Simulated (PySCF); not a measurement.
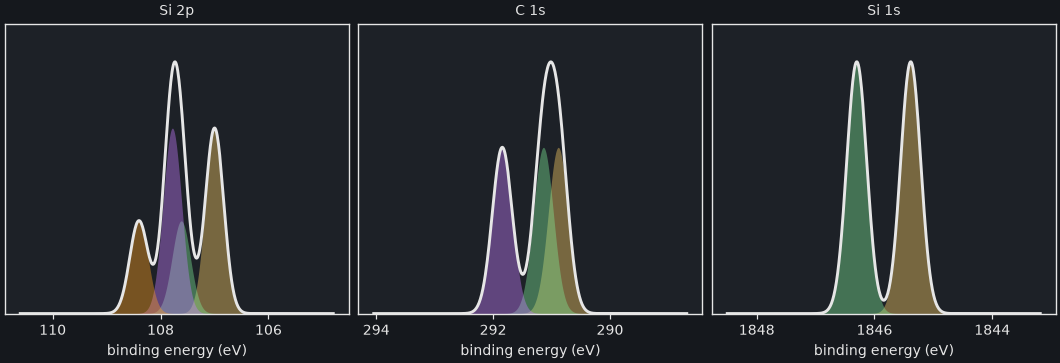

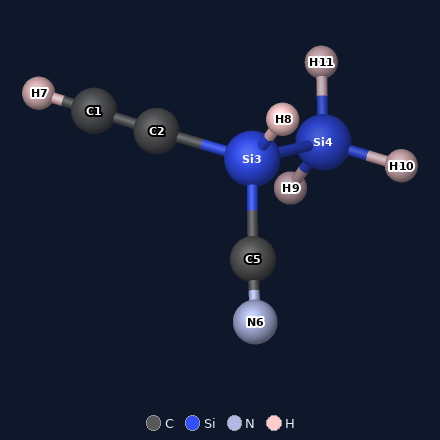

Simulated XPS of C₃H₅NSi₂, SMILES C#C[Si@H]([SiH3])C#N. Vertical core-electron binding energies by ΔSCF (B3LYP, pcX-2 on the ionised atom, pcseg-1 elsewhere, spin-free X2C; PySCF 2.14.0, at a PBE0-D3(BJ)/def2-SVP geometry (no frequency check)), gas phase, against the vacuum level. One atom of each kind was ionised; within a panel, areas follow the number of like atoms and 2j + 1 (2p levels are split by first-order spin-orbit coupling, an approximation), each panel is scaled alone, Gaussians of 0.4 eV full width. Only the regions named are shown. Lines closer than the width merge in the curve. The order of lines from different atoms under 0.3 eV apart is within the error of the method.

### Which atoms give which peak?

| level | atoms | binding energy (eV) |
| --- | --- | --- |
| Si 2p1/2 | Si3 | 108.4 |
| Si 2p3/2 | Si3 | 107.8 |
| Si 2p1/2 | Si4 | 107.6 |
| Si 2p3/2 | Si4 | 107.0 |
| C 1s | C5 | 291.8 |
| C 1s | C1 | 291.1 |
| C 1s | C2 | 290.9 |
| Si 1s | Si3 | 1846.3 |
| Si 1s | Si4 | 1845.4 |

### How large is the chemical shift across the Si 2p region?

0.8 eV, from Si4 at 107.0 eV to Si3 at 107.8 eV.

Cost: the PySCF run behind this (11 atoms in its input) took 45 s of wall time on one thread of Intel Xeon 6975P-C, with a peak memory of 0.69 GiB. The host was shared with other jobs, which can slow a run.
